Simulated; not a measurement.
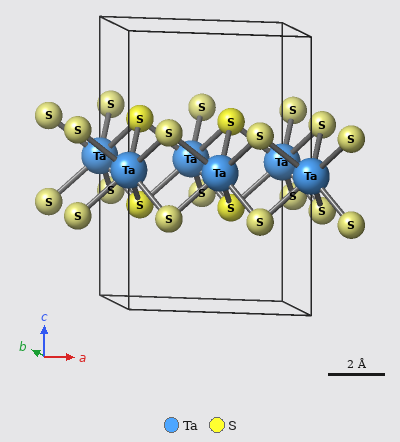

*The input geometry (ball-and-stick view of the 2 × 1 repeat of the cell, with the vacuum cut short, seen slightly off an axis; neighbours outside the cell are drawn fainter). An atom can appear more than once, as a periodic image.*

# TaS2: field-gradient calculation

System: TaS2 (slab, 3 atoms in the cell).
Method: DFT, PBE, all-electron PAW with datasets made for the crystal, scalar-relativistic, no spin polarisation.

It belongs to a series of runs on one base structure; here: crystal datasets.

### Input file
```yaml
crystal:
  lattice:
    - [3.3409741974, 0.0, 0.0]
    - [-1.6704870987, 2.8933685284, 0.0]
    - [0.0, 0.0, 19.1261]
  atoms:
    - { symbol: Ta, position: [0.0, 0.0, 0.5] }
    - { symbol: S, position: [0.3333333333, 0.6666666667, 0.5817221604] }
    - { symbol: S, position: [0.3333333333, 0.6666666667, 0.4182778396] }
kpoints:
  mp_grid: { grid: [12, 12, 1] }
scf:
  occupations: { method: fermi_dirac, width: 0.05 }
hamiltonian:
  xc: pbe
  pseudopotentials: { kind: all_electron, datasets: crystal }
output:
  forces: true
  stress: true
  eigenvalues: true
  efg: { contact_densities: true }
efield:
  axis: 3
  amplitude: 0
  dipole_correction: true
```

Command:
```bash
dft run input.yaml --threads 1 --pin off --max-ram 3584MiB --backend cpu --events-out ev --progress --plain --runs-dir out
```

### What the program printed
```
hamiltonian.pseudopotentials.datasets: crystal makes datasets for this crystal and solves the spheres of its atoms anew in each pass: cutoff 400.0 eV, the density's 1600.0 eV; recipe 629be32d44ad.33, for an error of 0.50 meV an atom under PBE, 1.5 meV for the cell; an energy difference from a run of another recipe may be off by several times the error for the cell, under r2SCAN by more, where some 0.1 meV an atom stays at smaller errors; S in spheres of 1.106 Å, 6 of its electrons in bands; Ta in spheres of 1.376 Å, 27 of its electrons in bands
band count auto-derived: 26 (N_el = 39.0; filled up to band 20; 24 by the electrons, moments and atoms)
Ta: output.efg is read without spin–orbit coupling, which moves field gradients at and beside such atoms by some per cent and up to a factor of two; PAW files take it under magnetization.noncollinear and magnetization.spin_orbit
Engine: dft, x86_64-unknown-linux-gnu
Pseudopotentials: kind: all_electron
Pseudopotential: Ta, paw, valence charge 27, recommended cutoff 400 eV (normal), crystal/all_electron/pbe/scalar/gaussian/Ta, Koelling and Harmon's equation, gaussian nucleus
Pseudopotential: S, paw, valence charge 6, recommended cutoff 400 eV (normal), crystal/all_electron/pbe/scalar/gaussian/S, Koelling and Harmon's equation, gaussian nucleus
Functional definition: PBE
  parameter kappa = 0.804
  parameter beta = 0.06672455060314922
  exchange = pbe_x(kappa = kappa, mu = beta*pi^2/3)
  correlation = pbe_c(beta = beta)
Crystal: 3 atoms, lattice volume = 184.886 Å³
Basis set: ecut = 400 eV, 3435 PW (Γ), exchange–correlation on 48×48×250 points (8 copies of the dense FFT grid, shifted against one another)
Bands: 26, of which v1, the nominal top of the filled ones, is band 20 counted from 1 (19 counted from 0)
Symmetry: 6 space group operations
k-points: 19 of 144 (time reversal used)
Non-local potential: Ta, projectors of the file, l = 0: 2, l = 1: 2, l = 2: 1, l = 3: 2
Non-local potential: S, projectors of the file, l = 0: 1, l = 1: 1, l = 2: 2
PAW form: soft (Blöchl's): semilocal exchange-correlation on the pseudo side does not see the compensation charge
PAW one-centre angular grid: Ta, 590 points (default); XC on its mesh's 1823 points in the sphere
PAW one-centre angular grid: S, 110 points (default); XC on its mesh's 1917 points in the sphere
Initial density: superposition of atomic densities (neutral atoms: chi_scale 0, normalization atom)
Initial wavefunctions: pseudopotential atomic-orbital guess
Functional: x = pbe(κ = 0.804, μ = 0.2195149727645171), c = pbe(β = 0.06672455060314922)
iter 1 solved again at ethr=1.68e-2 eV; its pass at ethr=1.00e-1 eV (dr2=6.57e0 eV) is discarded
SCF iter   1: F=—  HF=-446299.287127 eV  |F-HF|=—  |Δ(HF+E_count)|=         —  Δρ=4.33e-2  dr2=6.26e0  ethr=1.68e-2  p=0.000 e·Å  D=1.63e-14 V/Å  ΔV_dip=-0.00 eV  dr2_dipole=1.12e-8  V_vac-E_F(+/−)=5.97/5.97 eV  ⟨swp⟩=3.5  Hψ=2666  notcnv=0
efield: sawtooth ramp at fractional position 0.9500 (placed from the atoms, in the widest stretch of the axis that holds none; the zero of the levels goes with the place), width 0.1000; the density the first Hamiltonian is built on has a dipole p = 0.000 e·Å; the dipole correction subtracts the counter field D = 1.63e-14 V/Å, which shifts the + side's vacuum level by -0.00 eV against the − side's; the planar-averaged density in the ramp window peaks in size at 3.9e-7 e/Å³
preconditioner: auto → LDOS  [metal: Δε(μ)=0.106 eV  Ē_g=16.009 eV  σ=0.050 eV  W_gap=0.39  n_scr=12 (ndim 8)  ℏωp=15.2 eV  f_vac=0.656  D(μ)=2.37/eV (n_scr^D=8)  β→1.0]
SCF iter   2: F=—  HF=-446297.713280 eV  |F-HF|=—  |Δ(HF+E_count)|=    1.57e0  Δρ=2.26e-2  dr2=9.79e-1  ethr=1.61e-2  p=-0.000 e·Å  D=-8.16e-6 V/Å  ΔV_dip=0.00 eV  dr2_dipole=1.03e-9  V_vac-E_F(+/−)=5.21/5.21 eV  ⟨swp⟩=4.6  Hψ=1315  notcnv=0  defer=19
SCF iter   3: F=—  HF=-446297.684989 eV  |F-HF|=—  |Δ(HF+E_count)|=   2.83e-2  Δρ=8.09e-3  dr2=1.54e-1  ethr=2.51e-3  p=-0.000 e·Å  D=-1.98e-5 V/Å  ΔV_dip=0.00 eV  dr2_dipole=1.93e-11  V_vac-E_F(+/−)=6.02/6.02 eV  ⟨swp⟩=4.6  Hψ=1325  notcnv=0  defer=15
iter 4 solved again at ethr=1.98e-5 eV; its pass at ethr=3.95e-4 eV (dr2=7.74e-3 eV) is discarded
SCF iter   4: F=—  HF=-446297.641097 eV  |F-HF|=—  |Δ(HF+E_count)|=   4.39e-2  Δρ=1.95e-3  dr2=7.58e-3  ethr=1.98e-5  p=-0.000 e·Å  D=-1.89e-6 V/Å  ΔV_dip=0.00 eV  dr2_dipole=6.57e-11  V_vac-E_F(+/−)=5.92/5.92 eV  ⟨swp⟩=2.6  Hψ=2412  notcnv=0  defer=8
SCF iter   5: F=—  HF=-446297.638467 eV  |F-HF|=—  |Δ(HF+E_count)|=   2.63e-3  Δρ=9.62e-4  dr2=2.72e-3  ethr=1.94e-5  p=0.000 e·Å  D=9.90e-7 V/Å  ΔV_dip=-0.00 eV  dr2_dipole=5.34e-12  V_vac-E_F(+/−)=5.90/5.90 eV  ⟨swp⟩=3.1  Hψ=929  notcnv=0  defer=10
SCF iter   6: F=—  HF=-446297.641104 eV  |F-HF|=—  |Δ(HF+E_count)|=   2.64e-3  Δρ=2.62e-4  dr2=1.08e-4  ethr=6.97e-6  p=-0.000 e·Å  D=-7.66e-8 V/Å  ΔV_dip=0.00 eV  dr2_dipole=1.54e-11  V_vac-E_F(+/−)=5.92/5.92 eV  ⟨swp⟩=3.6  Hψ=1220  notcnv=0  defer=8
SCF iter   7: F=—  HF=-446297.641150 eV  |F-HF|=—  |Δ(HF+E_count)|=   4.57e-5  Δρ=9.42e-5  dr2=1.32e-5  ethr=2.78e-7  p=0.000 e·Å  D=1.25e-7 V/Å  ΔV_dip=-0.00 eV  dr2_dipole=6.31e-13  V_vac-E_F(+/−)=5.92/5.92 eV  ⟨swp⟩=3.5  Hψ=1274  notcnv=0  defer=5
SCF iter   8: F=—  HF=-446297.641154 eV  |F-HF|=—  |Δ(HF+E_count)|=   3.94e-6  Δρ=2.26e-5  dr2=1.00e-6  ethr=3.38e-8  p=-0.000 e·Å  D=-1.73e-7 V/Å  ΔV_dip=0.00 eV  dr2_dipole=1.04e-12  V_vac-E_F(+/−)=5.92/5.92 eV  ⟨swp⟩=3.4  Hψ=995  notcnv=0  defer=3
SCF iter   9: F=-446297.641156 eV  HF=-446297.641156 eV  |F-HF|=1.71e-7  |Δ(HF+E_count)|=   1.61e-6  Δρ=5.16e-6  dr2=3.68e-8  ethr=2.57e-9  p=0.000 e·Å  D=1.26e-7 V/Å  ΔV_dip=-0.00 eV  dr2_dipole=3.79e-13  V_vac-E_F(+/−)=5.92/5.92 eV  ⟨swp⟩=3.3  Hψ=1001  notcnv=0  defer=2
SCF 1 converged in 9 iterations: F = -446297.641156 eV  dr2 = 3.68e-8
  Residual-converged pass: ⟨swp⟩=4.0  Hψ=1237  notcnv=0  max |occ|·‖R‖ = 6.4e-6 eV (tolerance 6.5e-6 eV)  dr2=3.66e-8  dr2_onsite=1.79e-8  max |Δocc| = 7.3e-10
  greatest PAW one-centre occupation: 1.000 electrons in one spin orbital (limit 2), on the Ta atom at site 0 (counted from 0), in its partial waves of l = 3
```

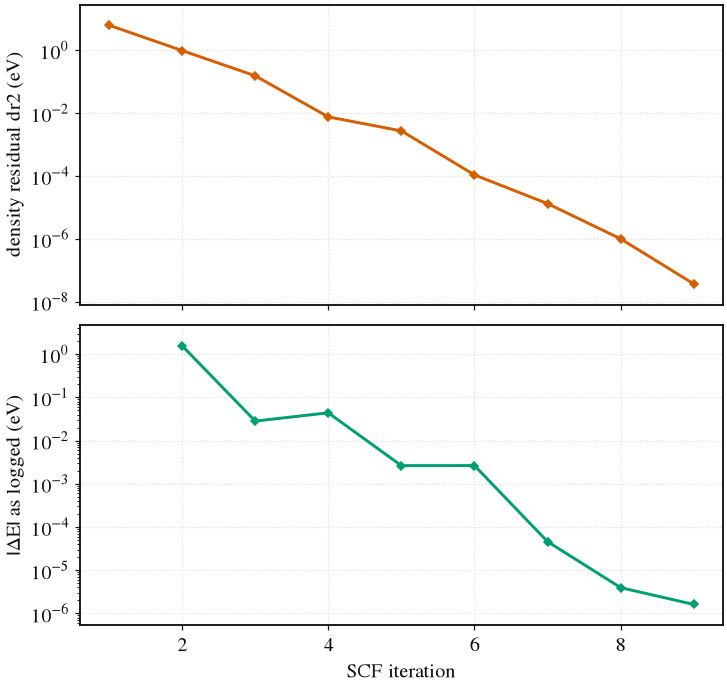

*Convergence of the self-consistent field: density residual dr2 and size of the energy change against the SCF iteration.*

The residual falls at every step.

```
SCF converged after 9 iterations
Free energy (F): -446297.641156 eV
Harris-Foulkes:  -446297.641156 eV  (|F-HF|=1.71e-7)
Internal energy: -446297.621753 eV  (E = F + TS)
E sigma→0 (E₀):  -446297.631455 eV
Entropy (-TS):   -0.019403 eV (-6.468 meV/atom)
Past the cutoff: the bands carry plane waves up to 1.75 times it, of which those up to 1.5 times it add -0.000474 eV an atom, each by itself; the spheres take 0.000321 eV an atom off the energy for waves past 1.75 times it
By the cutoff:   a pressure is off by up to 0.005 GPa (1.2 times the spheres' own share and the shells' term, over an atom's volume, and 0.004 GPa: a bound that held against runs at twice the plane waves)
Past the cutoffs: a stress includes 0.0001 GPa for waves and charges beyond them, in addition to the slope of what the spheres take
In the spheres:  the bands' charges fall short by 4.6e-7 e at most (sound up to 1e-3)
Fermi energy:    -0.252194 eV
Dipole field:    D = -0.000001 V/Å  (p = -0.000001 e·Å, saw-weighted, corrected)
Work function:   Φ+ = 5.9245 eV   Φ− = 5.9245 eV
Levels:          The Fermi level and band energies are counted from a zero that moves with the ramp; work functions are not
--- Per-component energies (eV) ---
  E_band       = -718.149161
  E_kinetic    = 488.438419
  E_local      = -35700.730459  (includes V_loc(G=0)·N_el)
  E_nonlocal   = -2755.745592
  E_hartree    = 17541.464975
  E_xc         = -236.882408
  E_vxc        = -306.835428  (∫ρ·V_xc dr)
  E_paw        = -454816.399805  (= ΣΔE_a)
  E_vpaw       = -16654.091559  (= ΣTr[D̂ρ^β])
  E_efield     = 0.000000  (sawtooth field / dipole correction)
  E_vefield    = 0.000000  (∫n·V_field dr)
  E_ewald      = 10054.337870
  E_smearing   = -0.019403  (= −TS)
  E_closure    = 19127.895248  (closes the sum)
  Σ components = -446297.641156   (vs F -446297.641156, Δ=0.00e0)
  The terms above E_closure are by the made datasets' own strengths, without shells solved beside the bands.
--- Forces (eV/Å), atoms counted from 1 ---
  atom   1  Ta    -0.00000000    -0.00000000    -0.00000186
  atom   2  S     -0.00000000    -0.00000000     0.00575878
  atom   3  S     -0.00000000    -0.00000000    -0.00575925
  max |Σ_I F_I| component: 2.34e-6 eV/Å
--- Stress (GPa, compression-positive) ---
        0.019122      -0.000000      -0.000000
       -0.000000       0.019122       0.000000
       -0.000000       0.000000       0.015644
  P = ⅓ Tr σ = 0.0180 GPa (0.180 kbar)
--- PAW observables at the nuclei: V_zz in 10²¹ V/m², potentials from the cell's mean, atoms counted from 1 ---
  atom   1  Ta V_zz =   -15.502886   η = 0.0000   by run symmetry: allowed
            electrostatic potential = -14475.464601 V   contact ρ = 8150592.769645 e/Å³
  atom   2  S  V_zz =    -4.208927   η = 0.0000   by run symmetry: allowed
            electrostatic potential = -1624.977737 V   contact ρ = 19787.487123 e/Å³
  atom   3  S  V_zz =    -4.208941   η = 0.0000   by run symmetry: allowed
            electrostatic potential = -1624.977733 V   contact ρ = 19787.487086 e/Å³
--- Band table (eV; the first three rows and the last of 19) ---
  k-point 0: bands = ["-68.2599", "-34.7773", "-34.6625", "-34.6625", "-20.1283", "-20.0995", "-20.0989", "-20.0967", "-20.0967", "-20.0870", "-20.0870", "-14.2456", "-12.7001", "-5.7922", "-2.6936", "-2.6936", "-1.7789", "-1.5715", "-1.5715", "0.7757", "2.9740", "2.9740", "3.0700"]
  k-point 1: bands = ["-68.2591", "-34.7736", "-34.6825", "-34.6671", "-20.1270", "-20.1001", "-20.0994", "-20.0964", "-20.0961", "-20.0876", "-20.0871", "-14.1500", "-12.6712", "-5.6744", "-2.9895", "-2.6073", "-2.1961", "-1.7270", "-1.3537", "0.6739", "2.9078", "2.9212", "3.0076"]
  k-point 2: bands = ["-68.2567", "-34.7634", "-34.7367", "-34.6796", "-20.1236", "-20.1034", "-20.0998", "-20.0951", "-20.0946", "-20.0893", "-20.0874", "-13.8797", "-12.5896", "-5.3544", "-3.6651", "-2.8014", "-2.3731", "-2.0941", "-1.3338", "0.3113", "2.7400", "2.8862", "2.9976"]
  k-point 18: bands = ["-68.2452", "-34.8822", "-34.8477", "-34.7143", "-20.1187", "-20.1073", "-20.0984", "-20.0939", "-20.0929", "-20.0908", "-20.0892", "-12.3203", "-12.0963", "-5.1755", "-4.9132", "-4.1298", "-3.7176", "-2.9668", "-2.0100", "0.4230", "2.0788", "3.9883", "4.4442"]
```

### Summary

```csv
quantity,value
outcome,converged
electrons in bands (core shells apart),39
free energy,−446297.6412 eV
Fermi energy,−0.252 eV
field gradient V_zz (10²¹ V/m²),"Ta −15.50, S −4.21, S −4.21"
largest force (length of the vector),0.006 eV/Å
hardware,"1 thread of Intel Xeon (Granite Rapids), 32 GiB of memory available, shared host"
wall time,17 s
peak memory,0.87 GiB
```

### Notes

Warnings of the run: the field gradients leave out spin–orbit coupling. Spin–orbit coupling is left out, which matters for Ta. The cell holds an odd number of electrons but the run has no spin polarisation, so a band is left half filled.
